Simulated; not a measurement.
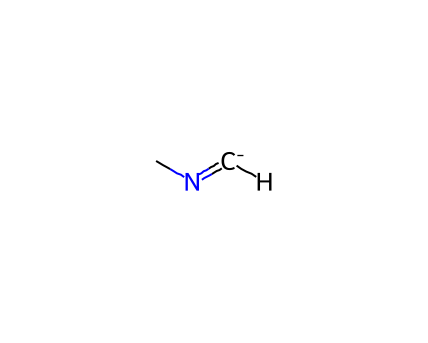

(Drawn from a calculation with the program.)

Charge −1, singlet.

Write the SMILES.

[H]/[C-]=N/C

Give the formula, hydrogens included.

C2H4N, charge -1.

An optimisation with PBE0-D4/def2-TZVPD gave a structure of which point group?

Cs.

The PBE0-D4/def2-TZVPD relaxation behind this (7 atoms in its input) needed 31 s of wall time on 2 threads of Arm Neoverse V1. The host was shared, and the program was a development build.
